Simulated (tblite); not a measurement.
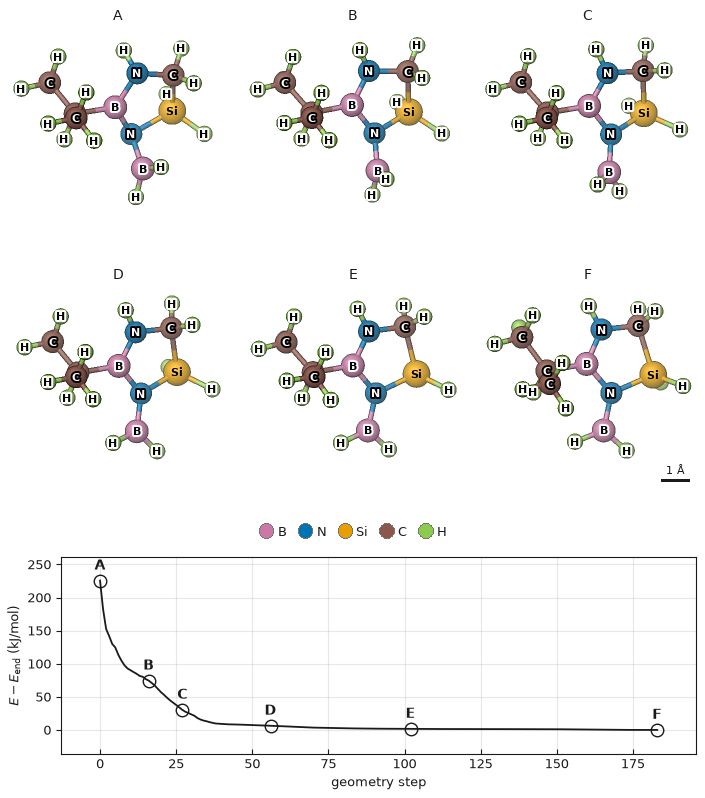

Frames of a relaxation of C4H14B2N2Si, marked on the history of the run. The picture is a ball-and-stick view, seen at a tilt.

Method: tblite 0.8.0, GFN2-xTB geometry optimisation, gas phase. 

Q: Describe the path.

A: The atom that moves furthest after the best rigid fit is an H atom (2.32 Å). By element the largest moves are H 2.32 Å, Si 0.67 Å, N 0.66 Å, C 0.61 Å, B 0.43 Å. Among the contacts that change: B–N 1.550 → 1.386 Å, B–N 1.534 → 1.404 Å, C–Si 1.840 → 1.912 Å, B–N 1.535 → 1.471 Å. Among the angles between lasting bonds that change: B–N–B 108.1° → 126.4°, B–N–H 106.9° → 125.0°, B–N–Si 106.8° → 123.0°. Among other motions, torsion angles change about B–C by about 40°, C–Si by about 20°. After 183 geometry steps the energy has fallen by 225.5 kJ/mol. The run took 2.9 s on 1 thread of Arm Neoverse N1, on a shared host. From step 0 to 16: an H atom moves most (0.59 Å), energy −151.1 kJ/mol. From step 16 to 27: an H atom moves most (0.89 Å), energy −44.0 kJ/mol. From step 27 to 56: an H atom moves most (0.72 Å), energy −24.1 kJ/mol. From step 56 to 102: H atoms move most (0.67 Å), energy −4.69 kJ/mol. From step 102 to 183: H atoms move most (0.51 Å), energy −1.64 kJ/mol.

```tsv
step	E − E(0), kJ/mol
0	0.00
1	-43.23
2	-73.04
3	-83.73
4	-95.61
5	-100.86
6	-111.98
7	-120.60
8	-127.71
9	-132.54
10	-135.40
19	-163.50
28	-198.04
37	-214.85
46	-217.49
56	-219.20
65	-221.07
74	-222.43
83	-223.20
92	-223.66
101	-223.87
110	-224.08
119	-224.23
128	-224.27
137	-224.31
147	-224.39
156	-224.82
165	-225.30
174	-225.48
183	-225.53
```
